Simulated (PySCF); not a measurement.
C3H9ClOSi (SMILES CO[Si](C)(C)Cl)

Input

```
{"job": {"kind": "nmr", "xc": "PBE0", "basis": "pcSseg-1", "pop": false}, "charge": 0, "multiplicity": 1}
C      2.103800    -0.180300    -0.937200
O      0.743000    -0.488000    -0.684500
Si    -0.296700    -0.061500     0.441800
C     -1.735300    -1.307700     0.211700
C     -0.757800     1.783200     0.449100
Cl     0.413100    -0.243500     2.381700
H      2.334600     0.858400    -0.950700
H      2.777200    -0.558900    -0.195500
H      2.454700    -0.558700    -1.889500
H     -2.277600    -1.079000    -0.627300
H     -2.342200    -1.218300     1.074000
H     -1.324000    -2.324700     0.145200
H      0.206700     2.316000     0.648000
H     -0.898100     2.175800    -0.576400
H     -1.450700     1.992400     1.251300
```

Command:

```sh
OMP_NUM_THREADS=1 python probes_run.py task.json out
```

Geometry: GFN2-xTB, MD frame at 250 fs, 400 K.

Computed with PBE0/pcSseg-1, SCF density, gas phase, non-relativistic (PySCF).

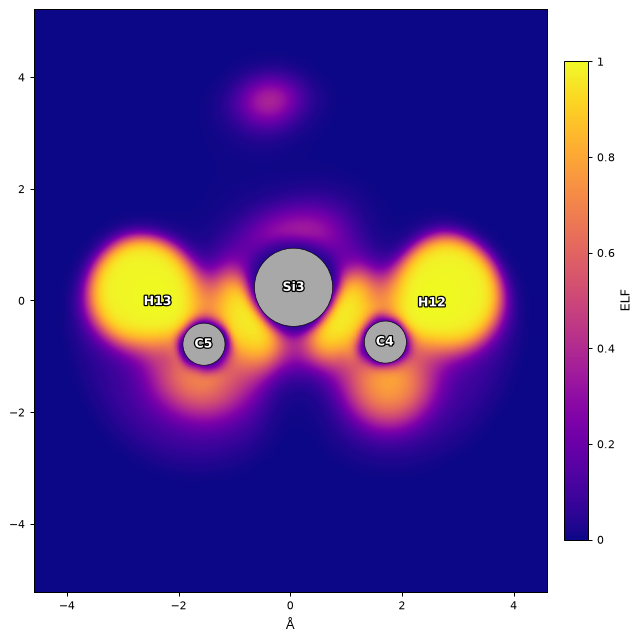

Figure 1. Electron localisation function on the plane of atoms Si3, C5 and H13. Grey discs cover the atomic cores.

Q: Describe what can be read from this map.

A: The plane passes through Si, C and H nuclei. C–Si (1.90 Å): the ELF peaks at about 0.95 between the atoms; a shared electron pair.

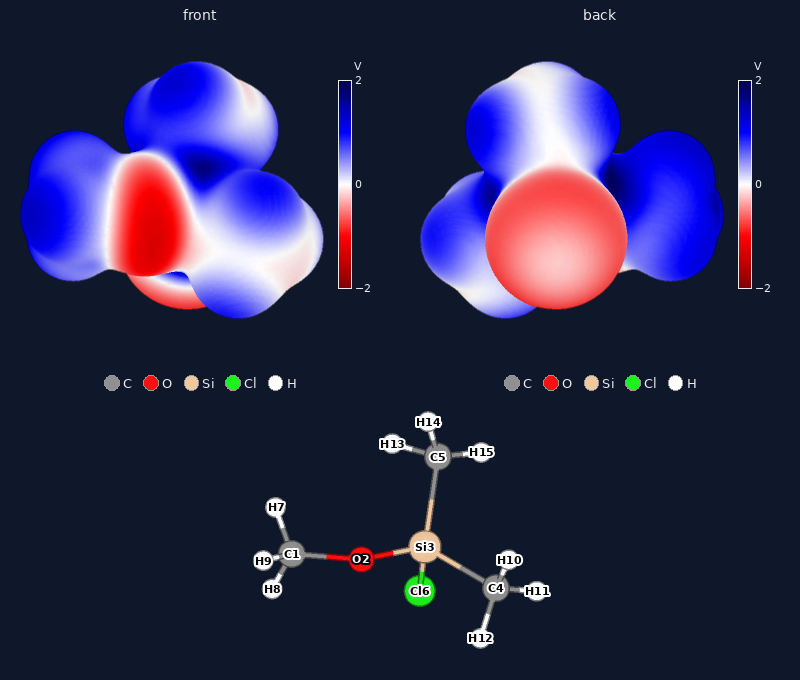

Figure 2. The molecular electrostatic potential painted on the density surface at 0.004 e/bohr³, seen from the front and from behind; the colour scale runs from red (negative) to blue (positive). The bare structure is drawn below in the same view.

Q: Describe the electrostatic potential map.

A: The most negative region (about −1.2 V, or −28 kcal/mol for a unit charge) lies over O2, the most positive (about +1.8 V, or +42 kcal/mol for a unit charge) over Si3. O2 is a likely acceptor of a hydrogen bond.

Time and hardware: the PBE0/pcSseg-1 NMR shielding run behind this (15 atoms in its input) took 66 s of wall time on one thread (processor not recorded).
